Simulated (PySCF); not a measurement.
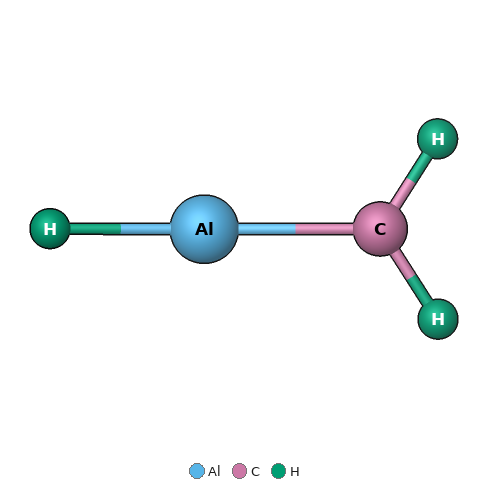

The computed structure is the end point of a PBE0-D4/def2-TZVP optimisation. No frequency run is at hand to confirm it as a minimum. Level of theory: RHF-CCSD(T), frozen core/def2-TZVPP, density fitting (PySCF 2.14.0).

What is the T1 diagnostic?

0.017.

Run time: a run of the CCSD(T)/def2-TZVPP calculation behind this (5 atoms in its input) took 9.8 s on 4 threads of Intel Xeon 6975P-C. The host was shared with other jobs.
